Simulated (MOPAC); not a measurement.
# Si2NH4F3 (SMILES F[SiH2]N[SiH](F)F) at PM6-D3H4

Aim: the vertical ionisation energy of Si2NH4F3 at PM6-D3H4, from 2 runs. 

The calculation is run with MOPAC 23.2.5.

16 further runs of the same task are left out: 1 that didn't finish, 15 set aside as unsound or not needed.

## (1) The system as given

Si2NH4F3: 10 atoms, total charge 0, spin state singlet. SMILES: `F[SiH2]N[SiH](F)F`. The shape was relaxed beforehand at PM6-D3H4. This is one conformer, not always the lowest.

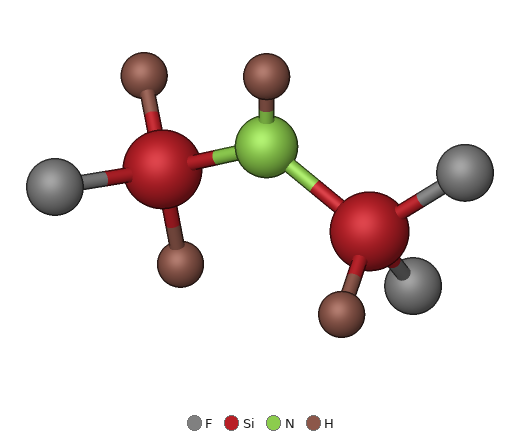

Viewed from a chosen angle; fluorine grey, silicon red, nitrogen green, hydrogen brown.

## (2) The harmonic vibrations at PM6-D3H4

Contents of mol.mop:

```
FORCE THERMO PM6-D3H4 AUX(PRECISION=6) T=10M THREADS=1
F3H4NSi2
F[SiH2]N[SiH](F)F
F -1.762305 1 1.833462 1 1.048201 1
Si -0.424167 1 0.995655 1 1.235460 1
N -0.352063 1 -0.352285 1 0.136511 1
Si 0.737981 1 -0.496895 1 -1.187280 1
F 0.850327 1 -1.987778 1 -1.668137 1
F 2.199885 1 -0.015132 1 -0.876226 1
H 0.673419 1 1.917938 1 0.992558 1
H -0.499209 1 0.499054 1 2.598440 1
H -1.023402 1 -1.132462 1 0.276619 1
H 0.305986 1 0.254922 1 -2.323625 1
```

Run with:

```sh
mopac mol.mop
```

mol.out:

```text
MOPAC v23.2.5
PM6-D3H4 CALCULATION RESULTS

 *  PM6-D3H4   - CORRECT DISPERSION AND HYDROGEN BOND TERMS USING THE D3H4 METHOD
 *  FORCE      - FORCE CALCULATION SPECIFIED
 *  THREADS=1  - MULTI-THREADING NOT USED
 *  AUX        - OUTPUT AUXILIARY INFORMATION
 *  THERMO     - THERMODYNAMIC QUANTITIES TO BE CALCULATED
FORCE THERMO PM6-D3H4 AUX(PRECISION=6) T=10M THREADS=1
 F3H4NSi2
 F[SiH2]N[SiH](F)F
   ATOM   CHEMICAL          X               Y               Z
  NUMBER   SYMBOL      (ANGSTROMS)     (ANGSTROMS)     (ANGSTROMS)

     1       F         -1.76230500  *   1.83346200  *   1.04820100  *
     2      Si         -0.42416700  *   0.99565500  *   1.23546000  *
     3       N         -0.35206300  *  -0.35228500  *   0.13651100  *
[... 6 lines of this table left out ...]
    10       H          0.30598600  *   0.25492200  *  -2.32362500  *

          CARTESIAN COORDINATES

    NO.       ATOM           X           Y           Z

     1         F         -1.7623      1.8335      1.0482
     2        Si         -0.4242      0.9957      1.2355
     3         N         -0.3521     -0.3523      0.1365
[... 6 lines of this table left out ...]
    10         H          0.3060      0.2549     -2.3236

           Empirical Formula: H4 N F3 Si2  =    10 atoms

      MOLECULAR POINT GROUP   :   C1

      RHF CALCULATION, NO. OF DOUBLY OCCUPIED LEVELS = 19

          HEAT OF FORMATION =    -321.662839 KCALS/MOLE

          CARTESIAN COORDINATE DERIVATIVES

   NUMBER  ATOM         X            Y            Z

     1       F      0.000377     0.000066    -0.000294
     2      Si      0.001386    -0.003391     0.003316
     3       N     -0.001764    -0.000051     0.000314
[... 6 lines of this table left out ...]
    10       H     -0.001195    -0.000685     0.000530

 DIPOLE           X         Y         Z       TOTAL
 POINT-CHG.    -0.489    -0.573    -0.597     0.962
 HYBRID         0.196     0.726    -0.775     1.080
 SUM           -0.293     0.153    -1.372     1.412

          GRADIENT NORM =   0.00793

          TIME FOR SCF CALCULATION =    0.02

          TIME FOR DERIVATIVES     =    0.01

          MOLECULAR WEIGHT =  131.20

          ROTATIONAL CONSTANTS IN CM(-1)

          A =    0.18144094   B =    0.03565188   C =    0.03237768

           PRINCIPAL MOMENTS OF INERTIA IN UNITS OF 10**(-40)*GRAM-CM**2

          A =      154.2802   B =      785.1691   C =      864.5695

          ORIENTATION OF MOLECULE IN FORCE CALCULATION

    NO.       ATOM         X         Y         Z

     1          F      -2.4534   -1.4296   -0.7074
     2         Si      -0.8636   -1.4296   -0.7074
     3          N      -0.2220    0.1885   -0.7074
[... 6 lines of this table left out ...]
    10          H      -0.2779    1.4050    1.6102

    FIRST DERIVATIVES WILL BE USED IN THE CALCULATION OF SECOND DERIVATIVES

          ESTIMATED TIME TO COMPLETE CALCULATION =        1.41 SECONDS

    FOR POINT-GROUP C1   THERE ARE   1 UNIQUE SYMMETRY FUNCTIONS.

 STEP:   1 TIME =     0.02 SECS, INTEGRAL =      0.02 TIME LEFT:    599.96
 STEP:   2 TIME =     0.01 SECS, INTEGRAL =      0.02 TIME LEFT:    599.95
 STEP:   3 TIME =     0.01 SECS, INTEGRAL =      0.04 TIME LEFT:    599.94
 STEP:   4 TIME =     0.01 SECS, INTEGRAL =      0.04 TIME LEFT:    599.93
 STEP:   5 TIME =     0.01 SECS, INTEGRAL =      0.05 TIME LEFT:    599.93
 STEP:   6 TIME =     0.01 SECS, INTEGRAL =      0.06 TIME LEFT:    599.91
 STEP:   7 TIME =     0.02 SECS, INTEGRAL =      0.08 TIME LEFT:    599.89
 STEP:   8 TIME =     0.02 SECS, INTEGRAL =      0.10 TIME LEFT:    599.88
 STEP:   9 TIME =     0.02 SECS, INTEGRAL =      0.12 TIME LEFT:    599.86
 STEP:  10 TIME =     0.01 SECS, INTEGRAL =      0.12 TIME LEFT:    599.85
 STEP:  11 TIME =     0.01 SECS, INTEGRAL =      0.14 TIME LEFT:    599.84
 STEP:  12 TIME =     0.01 SECS, INTEGRAL =      0.14 TIME LEFT:    599.83
 STEP:  13 TIME =     0.01 SECS, INTEGRAL =      0.16 TIME LEFT:    599.82
 STEP:  14 TIME =     0.01 SECS, INTEGRAL =      0.17 TIME LEFT:    599.81
 STEP:  15 TIME =     0.02 SECS, INTEGRAL =      0.19 TIME LEFT:    599.79
 STEP:  16 TIME =     0.02 SECS, INTEGRAL =      0.21 TIME LEFT:    599.77
 STEP:  17 TIME =     0.01 SECS, INTEGRAL =      0.22 TIME LEFT:    599.76
 STEP:  18 TIME =     0.01 SECS, INTEGRAL =      0.23 TIME LEFT:    599.75
 STEP:  19 TIME =     0.01 SECS, INTEGRAL =      0.23 TIME LEFT:    599.74
 STEP:  20 TIME =     0.01 SECS, INTEGRAL =      0.25 TIME LEFT:    599.73
 STEP:  21 TIME =     0.01 SECS, INTEGRAL =      0.26 TIME LEFT:    599.72
 STEP:  22 TIME =     0.02 SECS, INTEGRAL =      0.28 TIME LEFT:    599.70
 STEP:  23 TIME =     0.02 SECS, INTEGRAL =      0.30 TIME LEFT:    599.68
 STEP:  24 TIME =     0.01 SECS, INTEGRAL =      0.31 TIME LEFT:    599.66
 STEP:  25 TIME =     0.01 SECS, INTEGRAL =      0.32 TIME LEFT:    599.65
 STEP:  26 TIME =     0.01 SECS, INTEGRAL =      0.34 TIME LEFT:    599.64
 STEP:  27 TIME =     0.01 SECS, INTEGRAL =      0.34 TIME LEFT:    599.63
 STEP:  28 TIME =     0.01 SECS, INTEGRAL =      0.35 TIME LEFT:    599.62
 STEP:  29 TIME =     0.02 SECS, INTEGRAL =      0.37 TIME LEFT:    599.61
 STEP:  30 TIME =     0.02 SECS, INTEGRAL =      0.39 TIME LEFT:    599.59

(To convert to Hartree/Bohr^2, multiply by (10^(-21) x N x a0^2)/(4.184 x 627.51) =  0.0642)

           FORCE MATRIX IN MILLIDYNES/ANGSTROM

[... 16 lines left out ...]
          HEAT OF FORMATION =    -321.662839 KCALS/MOLE
[... 35 lines left out ...]
           MASS-WEIGHTED COORDINATE ANALYSIS (NORMAL COORDINATES)
[... 35 lines left out ...]
 TRANSITION DIPOLE   0.2753         F  1 -- Si 2         +17.0% (764.2%)      0.1%
[... 7 lines left out ...]
 TRANSITION DIPOLE   0.3849         N  3 -- Si 4         +15.4% (557.9%)      1.1%
[... 7 lines left out ...]
 TRANSITION DIPOLE   0.1060         Si 2 -- Si 4         +15.7% (292.8%)     65.5%
[... 7 lines left out ...]
 TRANSITION DIPOLE   0.5684         Si 2 -- Si 4         +18.0% (108.0%)      4.4%
[... 7 lines left out ...]
 TRANSITION DIPOLE   0.2597         Si 2 -- Si 4         +16.9% (154.2%)     51.9%
[... 7 lines left out ...]
 TRANSITION DIPOLE   0.9212         Si 4 -- F  6         +18.8% (114.7%)      0.0%
[... 7 lines left out ...]
 TRANSITION DIPOLE   0.5450         Si 4 -- F  6         +18.1% (116.3%)      0.0%
[... 7 lines left out ...]
 TRANSITION DIPOLE   0.3149         Si 2 -- H  8         +27.6% ( 86.8%)     20.7%
[... 7 lines left out ...]
 TRANSITION DIPOLE   1.2111         Si 2 -- N  3         +13.3% ( 45.0%)      4.5%
[... 7 lines left out ...]
 TRANSITION DIPOLE   1.2550         Si 4 -- F  5         +13.5% ( 52.0%)     63.4%
[... 7 lines left out ...]
 TRANSITION DIPOLE   0.8133         Si 4 -- H 10         +26.2% ( 64.8%)      2.4%
[... 7 lines left out ...]
 TRANSITION DIPOLE   1.8549         Si 2 -- H  7         +10.3% ( 41.4%)     61.0%
[... 5 lines left out ...]
 VIBRATION         13   13A           ATOM PAIR      ENERGY CONTRIBUTION    RADIAL
 FREQUENCY           704.44         Si 2 -- H  8         +36.7% ( 70.6%)      1.1%
 TRANSITION DIPOLE   0.2184         Si 2 -- H  7         +26.1% ( 59.6%)      0.0%
 TRAVEL (Ang.)       0.4240         F  1 -- Si 2          +9.5% ( 35.9%)     85.7%
 REDUCED MASS        0.5325         Si 4 -- H 10          +6.6% ( 29.9%)      6.0%
 EFFECTIVE MASS      5.7592
 FORCE CONSTANT      0.1557

 VIBRATION         14   14A           ATOM PAIR      ENERGY CONTRIBUTION    RADIAL
 FREQUENCY           763.84         Si 2 -- N  3         +24.6% ( 68.4%)     48.8%
 TRANSITION DIPOLE   0.3053         N  3 -- Si 4         +22.6% ( 65.6%)     49.7%
 TRAVEL (Ang.)       0.2474         Si 4 -- H 10         +15.4% ( 54.2%)      2.7%
 REDUCED MASS        1.4427         Si 2 -- H  7         +12.4% ( 48.5%)     12.2%
 EFFECTIVE MASS      9.8982         N  3 -- H  9         +10.2% ( 44.0%)     77.8%
 FORCE CONSTANT      0.4959

 VIBRATION         15   15A           ATOM PAIR      ENERGY CONTRIBUTION    RADIAL
 FREQUENCY           827.76         Si 4 -- H 10         +29.6% ( 67.8%)      0.2%
 TRANSITION DIPOLE   0.6332         Si 2 -- N  3         +19.5% ( 54.9%)     88.6%
 TRAVEL (Ang.)       0.2916         N  3 -- H  9         +14.9% ( 48.1%)     12.3%
 REDUCED MASS        0.9580         N  3 -- Si 4         +13.2% ( 45.3%)     24.8%
 EFFECTIVE MASS      6.3024
 FORCE CONSTANT      0.3867

 VIBRATION         16   16A           ATOM PAIR      ENERGY CONTRIBUTION    RADIAL
 FREQUENCY           878.92         Si 4 -- H 10         +38.9% ( 77.4%)      0.0%
 TRANSITION DIPOLE   1.2791         Si 4 -- F  5         +14.0% ( 46.4%)     79.4%
 TRAVEL (Ang.)       0.1836         Si 4 -- F  6         +13.6% ( 45.7%)     73.6%
 REDUCED MASS        2.2753         N  3 -- Si 4         +10.8% ( 40.7%)      0.0%
 EFFECTIVE MASS      9.6076
 FORCE CONSTANT      1.0356

 VIBRATION         17   17A           ATOM PAIR      ENERGY CONTRIBUTION    RADIAL
 FREQUENCY           920.52         Si 2 -- H  8         +30.7% ( 62.1%)      0.3%
 TRANSITION DIPOLE   1.0925         Si 2 -- H  7         +27.3% ( 58.6%)      0.2%
 TRAVEL (Ang.)       0.2465         F  1 -- Si 2         +10.8% ( 36.8%)     95.9%
 REDUCED MASS        1.2058         Si 2 -- Si 4          +8.3% ( 32.3%)     59.3%
 EFFECTIVE MASS      6.5805
 FORCE CONSTANT      0.6020

 VIBRATION         18   18A           ATOM PAIR      ENERGY CONTRIBUTION    RADIAL
 FREQUENCY           946.20         Si 2 -- H  8         +28.4% ( 61.6%)      0.7%
 TRANSITION DIPOLE   1.3278         Si 2 -- H  7         +22.6% ( 54.9%)      1.8%
 TRAVEL (Ang.)       0.2413         Si 2 -- N  3         +12.6% ( 41.0%)     88.6%
 REDUCED MASS        1.2244         Si 2 -- Si 4          +9.1% ( 34.8%)     97.0%
 EFFECTIVE MASS      7.1081
 FORCE CONSTANT      0.6459

 VIBRATION         19   19A           ATOM PAIR      ENERGY CONTRIBUTION    RADIAL
 FREQUENCY           985.09         N  3 -- H  9         +23.4% ( 64.7%)     27.7%
 TRANSITION DIPOLE   2.0932         N  3 -- Si 4         +23.0% ( 64.2%)     97.0%
 TRAVEL (Ang.)       0.1657         Si 4 -- H 10         +13.4% ( 48.9%)      1.1%
 REDUCED MASS        2.4931         Si 2 -- N  3         +13.3% ( 48.7%)     76.1%
 EFFECTIVE MASS     10.9630
 FORCE CONSTANT      1.4254

 VIBRATION         20   20A           ATOM PAIR      ENERGY CONTRIBUTION    RADIAL
 FREQUENCY          1078.28         N  3 -- H  9         +47.8% ( 88.7%)      0.0%
 TRANSITION DIPOLE   2.8459         N  3 -- Si 4         +21.8% ( 59.8%)     74.0%
 TRAVEL (Ang.)       0.1572         Si 2 -- N  3         +19.5% ( 56.6%)     74.6%
 REDUCED MASS        2.5306         Si 4 -- H 10          +2.7% ( 21.0%)      0.5%
 EFFECTIVE MASS      8.1144
 FORCE CONSTANT      1.7335

 VIBRATION         21   21A           ATOM PAIR      ENERGY CONTRIBUTION    RADIAL
 FREQUENCY          2160.82         Si 2 -- H  7         +66.1% ( 82.4%)     99.3%
 TRANSITION DIPOLE   0.2266         Si 2 -- H  8         +33.0% ( 58.3%)     96.6%
 TRAVEL (Ang.)       0.2333         Si 2 -- N  3          +0.3% (  5.5%)      0.8%
 REDUCED MASS        0.5731         Si 2 -- Si 4          +0.3% (  5.5%)     13.8%
 EFFECTIVE MASS      1.4652
 FORCE CONSTANT      1.5766

 VIBRATION         22   22A           ATOM PAIR      ENERGY CONTRIBUTION    RADIAL
 FREQUENCY          2171.72         Si 2 -- H  8         +66.9% ( 81.4%)     98.2%
 TRANSITION DIPOLE   0.1275         Si 2 -- H  7         +32.6% ( 56.9%)     93.7%
 TRAVEL (Ang.)       0.2375         F  1 -- Si 2          +0.2% (  4.0%)     26.9%
 REDUCED MASS        0.5504         Si 2 -- N  3          +0.2% (  4.0%)     36.3%
 EFFECTIVE MASS      1.2415
 FORCE CONSTANT      1.5294

 VIBRATION         23   23A           ATOM PAIR      ENERGY CONTRIBUTION    RADIAL
 FREQUENCY          2192.72         Si 4 -- H 10         +99.1% (100.0%)    100.0%
 TRANSITION DIPOLE   0.0959         Si 4 -- F  5          +0.2% (  4.6%)      8.6%
 TRAVEL (Ang.)       0.1778         Si 4 -- F  6          +0.2% (  4.6%)      8.6%
 REDUCED MASS        0.9729         N  3 -- Si 4          +0.2% (  4.6%)     12.3%
 EFFECTIVE MASS      1.3506
 FORCE CONSTANT      2.7560

 VIBRATION         24   24A           ATOM PAIR      ENERGY CONTRIBUTION    RADIAL
 FREQUENCY          2711.40         N  3 -- H  9         +98.9% (100.0%)    100.0%
 TRANSITION DIPOLE   1.1659         Si 2 -- N  3          +0.5% (  7.3%)     19.5%
 TRAVEL (Ang.)       0.1625         N  3 -- Si 4          +0.5% (  7.3%)     17.0%
 REDUCED MASS        0.9419
 EFFECTIVE MASS      1.3486
 FORCE CONSTANT      4.0800

      SYMMETRY NUMBER FOR POINT-GROUP C1  =  1

          SYSTEM IS A GROUND STATE

 F[SiH2]N[SiH](F)F
 F3H4NSi2

          MOLECULE IS NOT LINEAR

          THERE ARE 24 GENUINE VIBRATIONS IN THIS SYSTEM
          THIS THERMODYNAMICS CALCULATION IS LIMITED TO
          MOLECULES WHICH HAVE NO INTERNAL ROTATIONS

                    CALCULATED THERMODYNAMIC PROPERTIES
                                          *
   TEMP. (K)   PARTITION FUNCTION   H.O.F.    ENTHALPY  HEAT CAPACITY ENTROPY
                                   KCAL/MOL   CAL/MOLE    CAL/K/MOL  CAL/K/MOL

 298.00  VIB.     0.6692D+03                  3551.7226    22.1709    24.8476
         ROT.     0.3651D+06                   888.2803     2.9808    28.4326
         INT.     0.2443D+09                  4440.0029    25.1517    53.2802
[... 127 lines of this table left out ...]
         TOT.                     -318.307    9276.6977    35.3994   103.4534

   *: NOTE: HEATS OF FORMATION ARE RELATIVE TO THE
            ELEMENTS IN THEIR STANDARD STATE AT 298K
              (=  Standard Enthalpy of Formation).

            Hvib:  Zero-point energy is not included.
                   frequencies of less than zero cm-1 are not included.
            Hrot = (3/2)RT
            Htra = (3/2)RT + pV = (5/2)RT

            Heat capacity is Cp, not Cv

           FORCE CONSTANT IN CARTESIAN COORDINATES (Millidynes/A)

    ATOM   CHEMICAL       X               Y               Z
   NUMBER   SYMBOL  FORCE CONSTANT  FORCE CONSTANT  FORCE CONSTANT

      1       F        3.471288        0.298514        0.288516
      2      Si        5.701342        6.122393        4.913601
      3       N        2.650327        5.589167        5.427832
[... 6 lines of this table left out ...]
     10       H        1.318898        0.621416        1.539503

 *                    *
 * JOB ENDED NORMALLY *
 *                    *

 TOTAL JOB TIME:             0.43 SECONDS

 == MOPAC DONE ==
```

It took 0.46 s on 1 thread of Intel Xeon Platinum 8375C at 2.90GHz (Ice Lake), shared host.

(Part 1 of 2 ends here.)
